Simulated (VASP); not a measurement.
# The band structure of SnS monolayer

SnS monolayer, with a = 4.346 Å and b = 4.068 Å in the plane. The bands below were computed with PBE and spin–orbit coupling in VASP (a plane-wave cutoff of 350 eV and 7 × 8 × 1 k-points). Dots are the computed points. Zero is the top of the valence band.

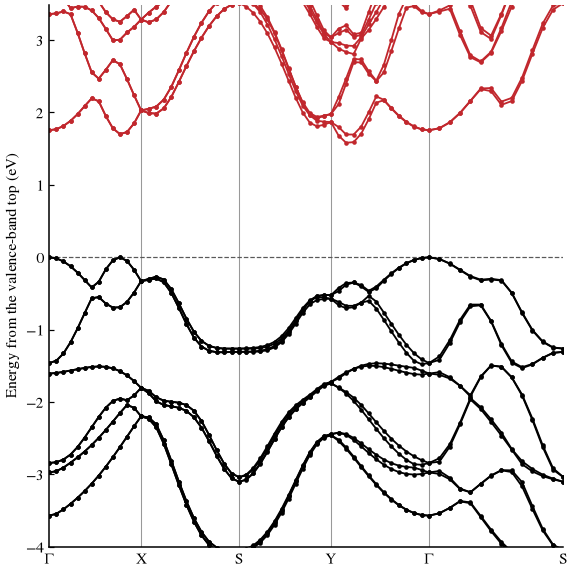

**Where on the path does the valence band peak?** Between X and Γ (about 23 % of the way from X). Another maximum, at Γ, lies only 1 meV lower.

**Where does the lowest empty state lie?** Between Y and Γ (about 15 % of the way from Y).

**Is the gap on this path direct, and how large is it?** Indirect, 1.58 eV; the smallest vertical gap is 1.70 eV.

Gaps from PBE tend to fall short of measured ones, often by a third or more.

Measured cost: 1.9 min on 4 MPI ranks of AMD EPYC 9R45 (Zen 5), shared host (VASP, SCF and bands, PBE+D3(BJ), spin-orbit, SnS, 4 atoms, k-mesh 7×8×1, cutoff 350 eV).
